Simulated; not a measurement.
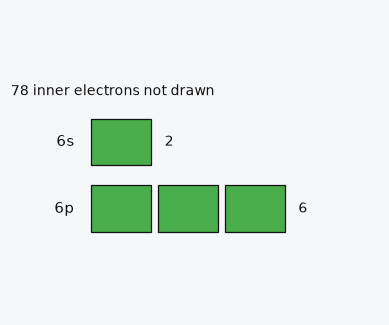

**Figure 1.** The outer shells as the input fills them: a box for each of the 2l + 1 orbitals, shaded by the share of the shell that is filled, with the electron count at the right.

## Atomic calculation for Rn

System: Rn, configuration [Rn].
Method: scalar-relativistic Kohn-Sham, SCAN, spin-unpolarised, spherical densities, finite nucleus (a radial solver).

## Outcome

- outcome: not converged
- total energy: −6331969866090775470251826199226482688.0000 hartree
- kinetic energy: −12663939732178894609357038223020261376.0000 hartree
- electron–nucleus energy: −691901272642705948672.0000 hartree
- Hartree energy: 6331969866092103635825133286942834688.0000 hartree
- exchange–correlation energy: −3984411460877831517503488.0000 hartree
- SCF iterations: 4
- hardware: 1 thread of Intel Xeon, 108 GiB of memory available, shared host

## What went wrong

A numerical setting was moved from its usual value: mesh step h = 0.12. The run did not meet its convergence test in 4 iterations, so its last values are not results.

## Input
```
Z 86
configuration [Rn]
relativity scalar-relativistic
functional scan,scan
spin unpolarised
nucleus finite rms 5.6915 fm
c 137.035999084
mesh_step 0.12
max_iterations 68
```

Energies in input and log are in hartree, lengths in bohr (the nuclear radius in fm).

Launched within a batch (the task file carries these settings):
```bash
python <driver script> task.json out
```

## The program's output
```
Etot -6.331969866090775e+36
Ekin -1.2663939732178895e+37
Encl -6.91901272642706e+20
Eh 6.331969866092104e+36
Exc -3.9844114608778315e+24
err 64208761683.26694
it 4
```

Run time: the run behind this lasted 0.01 s of wall time on one thread of Intel Xeon Platinum 8559C. The machine was shared with other jobs.
